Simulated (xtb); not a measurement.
# CH$_{7}$GaN$_{2}$O: frequency calculation (part 2 of 2)

Continued. System: CH$_{7}$GaN$_{2}$O, SMILES C[O][Ga]([NH2])[NH2]. Method: GFN1-xTB (xtb 6.7.1). The geometry was optimised with GFN1-xTB. The settings are looser than a standard set-up, so the numbers are not reference values.

Geometry of the input (Å):
```
C  -1.4199  0.2061  1.7249
O  -0.7811  -0.4635  0.6544
Ga 0.4519  -0.2007  -0.6140
N  1.2761  1.4628  -0.7896
N  0.7500  -1.7121  -1.6439
H  -2.4969  0.2975  1.5259
H  -1.2937  -0.3665  2.6547
H  -1.0219  1.2178  1.8956
H  2.2002  1.4490  -1.2013
H  1.3311  2.0072  0.0614
H  1.0346  -1.5411  -2.6000
H  -0.0303  -2.3564  -1.6681
```

Output, continued
```
  Mulliken/CM5 charges         n(s)   n(p)   n(d)
     1c     0.18994  0.07254   0.964  2.846  0.000
     2o    -0.52371 -0.61325   1.637  4.887  0.000
     3ga    0.58155  0.72835   1.063  1.036  0.320
     4n    -0.54157 -0.97593   1.460  4.081  0.000
     5n    -0.52779 -0.96345   1.458  4.069  0.000
     6h     0.00997  0.06776   0.990  0.000  0.000
     7h     0.00989  0.06769   0.990  0.000  0.000
     8h     0.00569  0.06334   0.994  0.000  0.000
     9h     0.19539  0.38438   0.805  0.000  0.000
    10h     0.19989  0.38917   0.800  0.000  0.000
    11h     0.19437  0.38334   0.806  0.000  0.000
    12h     0.20638  0.39607   0.794  0.000  0.000

Wiberg/Mayer (AO) data.
largest (>0.10) Wiberg bond orders for each atom

 ---------------------------------------------------------------------------
     #   Z sym  total        # sym  WBO       # sym  WBO       # sym  WBO
 ---------------------------------------------------------------------------
     1   6 c    3.939 --     6 h    0.980     7 h    0.980     8 h    0.977
                             2 o    0.957
     2   8 o    2.126 --     3 ga   0.994     1 c    0.957
     3  31 ga   3.285 --     5 n    1.080     4 n    1.053     2 o    0.994
     4   7 n    3.094 --     3 ga   1.053     9 h    0.927    10 h    0.926
                             5 n    0.109
     5   7 n    3.106 --     3 ga   1.080    11 h    0.927    12 h    0.923
                             4 n    0.109
     6   1 h    1.016 --     1 c    0.980
     7   1 h    1.017 --     1 c    0.980
     8   1 h    1.009 --     1 c    0.977
     9   1 h    0.965 --     4 n    0.927
    10   1 h    0.962 --     4 n    0.926
    11   1 h    0.965 --     5 n    0.927
    12   1 h    0.960 --     5 n    0.923
 ---------------------------------------------------------------------------

Topologies differ in total number of bonds
Writing topology from bond orders to xtbtopo.mol

 dipole moment from electron density (au)
     X       Y       Z
   0.3927   0.5267  -0.1900  total (Debye):    1.738

           -------------------------------------------------
          |               Frequency Printout                |
           -------------------------------------------------
Molecule has no symmetry elements
It seems to be the C1 point group
 projected vibrational frequencies (cm⁻¹)
eigval :       -0.00    -0.00    -0.00     0.00     0.00     0.00
eigval :       45.06    83.28   100.77   119.47   121.82   196.51
eigval :      210.74   225.80   418.05   475.35   486.58   559.33
eigval :      602.22   664.15   713.35  1134.27  1187.04  1190.54
eigval :     1456.78  1488.65  1489.91  1497.33  1501.54  2932.22
eigval :     2958.58  2968.42  3403.15  3408.36  3466.61  3469.97
 reduced masses (amu)
   1: 18.34   2: 29.56   3: 12.01   4: 36.86   5: 29.84   6: 38.87   7:  1.54   8: 14.34
   9: 12.66  10: 33.55  11: 19.66  12: 17.73  13:  2.72  14:  2.79  15: 12.93  16:  9.55
  17: 12.12  18: 15.73  19: 27.58  20:  2.82  21:  3.71  22: 13.88  23:  3.90  24:  3.69
  25:  2.34  26:  1.50  27:  1.44  28:  2.15  29:  2.16  30:  1.53  31:  1.65  32:  1.98
  33:  1.55  34:  1.55  35:  2.09  36:  2.09
 IR intensities (km·mol⁻¹)
   1:  0.48   2:  0.20   3:  0.60   4:  0.06   5:  0.07   6:  0.14   7:  0.75   8:  2.73
   9: 16.57  10: 31.30  11:  7.88  12: 24.50  13:105.63  14: 37.48  15:  6.14  16:418.12
  17:301.76  18: 32.97  19:173.05  20: 59.62  21:166.27  22:194.30  23:  2.31  24:  0.47
  25:  4.12  26:  2.38  27:  3.34  28: 49.30  29: 60.45  30: 64.65  31: 71.73  32: 58.06
  33:  1.84  34:  0.88  35:  8.15  36:  9.43
 Raman intensities (Ä⁴*amu⁻¹)
   1:  0.00   2:  0.00   3:  0.00   4:  0.00   5:  0.00   6:  0.00   7:  0.00   8:  0.00
   9:  0.00  10:  0.00  11:  0.00  12:  0.00  13:  0.00  14:  0.00  15:  0.00  16:  0.00
  17:  0.00  18:  0.00  19:  0.00  20:  0.00  21:  0.00  22:  0.00  23:  0.00  24:  0.00
  25:  0.00  26:  0.00  27:  0.00  28:  0.00  29:  0.00  30:  0.00  31:  0.00  32:  0.00
  33:  0.00  34:  0.00  35:  0.00  36:  0.00
 output can be read by thermo (or use thermo option).
 writing <g98.out> molden fake output.
 recommended (thermochemical) frequency scaling factor: 1.0
           -------------------------------------------------
          |             Thermodynamic Functions             |
           -------------------------------------------------

c1  symmetry found (for desy threshold:  0.10E+00) used in thermo

          ...................................................
          :                      SETUP                      :
          :.................................................:
          :  # frequencies                          30      :
          :  # imaginary freq.                       0      :
          :  linear?                             false      :
          :  only rotor calc.                    false      :
          :  symmetry                               c1      :
          :  rotational number                       1      :
          :  scaling factor                  1.0000000      :
          :  rotor cutoff                   50.0000000 cm⁻¹ :
          :  imag. cutoff                  -20.0000000 cm⁻¹ :
          :.................................................:

    mode    ω/cm⁻¹     T·S(HO)/kcal·mol⁻¹    T·S(FR)/kcal·mol⁻¹   T·S(vib)
   ------------------------------------------------------------------------
       1     45.06    -1.49772 ( 39.74%)    -1.08685 ( 60.26%)    -1.25011
       2     83.28    -1.13653 ( 88.50%)    -0.90510 ( 11.50%)    -1.10992
       3    100.77    -1.02547 ( 94.28%)    -0.84870 (  5.72%)    -1.01536
       4    119.47    -0.92694 ( 97.02%)    -0.79831 (  2.98%)    -0.92311
       5    121.82    -0.91569 ( 97.24%)    -0.79253 (  2.76%)    -0.91229
       6    196.51    -0.64564 ( 99.58%)    -0.65096 (  0.42%)    -0.64566
       7    210.74    -0.60740 ( 99.68%)    -0.63025 (  0.32%)    -0.60747
       8    225.80    -0.57010 ( 99.76%)    -0.60982 (  0.24%)    -0.57019
   ------------------------------------------------------------------------

   temp. (K)  partition function   enthalpy   heat capacity  entropy
                                   cal/mol     cal/K/mol   cal/K/mol   J/K/mol
 298.15  VIB  0.140E+04             4266.604     23.338     27.724
         ROT  0.190E+06              888.752      2.981     27.135
         INT  0.265E+09             5155.357     26.319     54.859
         TR   0.148E+28             1481.254      4.968     40.545
         TOT                        6636.6105    31.2867    95.4038   399.1693

       T/K    H(0)-H(T)+PV         H(T)/Eh          T*S/Eh         G(T)/Eh
   ------------------------------------------------------------------------
    298.15    0.105761E-01    0.984584E-01    0.453294E-01    0.531290E-01
   ------------------------------------------------------------------------

         :::::::::::::::::::::::::::::::::::::::::::::::::::::
         ::                  THERMODYNAMIC                  ::
         :::::::::::::::::::::::::::::::::::::::::::::::::::::
         :: total free energy         -18.284521648028 Eh   ::
         ::.................................................::
         :: total energy              -18.337650632950 Eh   ::
         :: zero point energy           0.087882273504 Eh   ::
         :: G(RRHO) w/o ZPVE           -0.034753288581 Eh   ::
         :: G(RRHO) contrib.            0.053128984923 Eh   ::
         :::::::::::::::::::::::::::::::::::::::::::::::::::::

           -------------------------------------------------
          | TOTAL ENERGY              -18.337650632950 Eh   |
          | TOTAL ENTHALPY            -18.239192247494 Eh   |
          | TOTAL FREE ENERGY         -18.284521648028 Eh   |
          | GRADIENT NORM               0.000048495175 Eh/α |
          | HOMO-LUMO GAP               5.299384448998 eV   |
           -------------------------------------------------

------------------------------------------------------------------------
------------------------------------------------------------------------
 total:
 *  cpu-time:     0 d,  0 h,  0 min,  1.614 sec
 * ratio c/w:     0.996 speedup
 SCF:
 *  cpu-time:     0 d,  0 h,  0 min,  0.028 sec
 * ratio c/w:     0.974 speedup
 analytical hessian:
 *  cpu-time:     0 d,  0 h,  0 min,  1.566 sec
 * ratio c/w:     0.996 speedup
```

File vibspectrum
```
$vibrational spectrum
#  mode     symmetry     wave number   IR intensity    selection rules
#                         cm**(-1)      (km*mol⁻¹)        IR
     1                      -0.00         0.00000          -
     2                      -0.00         0.00000          -
     3                      -0.00         0.00000          -
     4                       0.00         0.00000          -
     5                       0.00         0.00000          -
     6                       0.00         0.00000          -
     7        a             45.06         0.75107         YES
     8        a             83.28         2.72885         YES
     9        a            100.77        16.57407         YES
    10        a            119.47        31.29668         YES
    11        a            121.82         7.88439         YES
    12        a            196.51        24.49897         YES
    13        a            210.74       105.63180         YES
    14        a            225.80        37.48297         YES
    15        a            418.05         6.14340         YES
    16        a            475.35       418.11763         YES
    17        a            486.58       301.76134         YES
    18        a            559.33        32.96644         YES
    19        a            602.22       173.05384         YES
    20        a            664.15        59.62189         YES
    21        a            713.35       166.27246         YES
    22        a           1134.27       194.30446         YES
    23        a           1187.04         2.30773         YES
    24        a           1190.54         0.47295         YES
    25        a           1456.78         4.12062         YES
    26        a           1488.65         2.38121         YES
    27        a           1489.91         3.34348         YES
    28        a           1497.33        49.30018         YES
    29        a           1501.54        60.44940         YES
    30        a           2932.22        64.64985         YES
    31        a           2958.58        71.73362         YES
    32        a           2968.42        58.06478         YES
    33        a           3403.15         1.83871         YES
    34        a           3408.36         0.87782         YES
    35        a           3466.61         8.15379         YES
    36        a           3469.97         9.42562         YES
$end
```

Standard error
```
normal termination of xtb
```

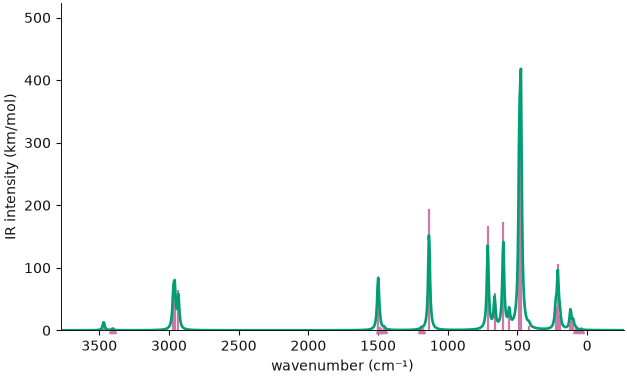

*Harmonic infrared spectrum, unscaled: sticks (degenerate modes added up, dark ones marked on the axis) with a Lorentzian envelope of 16 cm⁻¹ full width, scaled to the tallest stick.*

30 modes from 45 to 3470 cm⁻¹, none imaginary. The strongest line is at 475 cm⁻¹ (418 km/mol).

Summary

| quantity | value |
| --- | --- |
| outcome | converged |
| electrons treated | 30 |
| total energy | −18.337651 hartree |
| dispersion energy | −0.003130 hartree |
| basis functions | 40 |
| HOMO | −10.60 eV |
| LUMO | −5.30 eV |
| zero-point energy | 0.087882 hartree |
| dipole moment | 1.74 D |
| wavenumbers, lowest and highest | 45 and 3470 cm⁻¹ |
| wall time | 1.7 s |
| peak memory | 0.072 GiB |

Notes

Settings noted for this run: method = gfn1-xtb; task = frequencies; x = {"hess_scc_accuracy": 100}; geo = {"prev": "A"}. These settings are looser than, or depart from, a standard set-up, so the numbers are not reference values for this system.

Hardware used: one thread of Intel Xeon at 2.5 GHz (Skylake/Cascade Lake). The host was shared with other jobs.
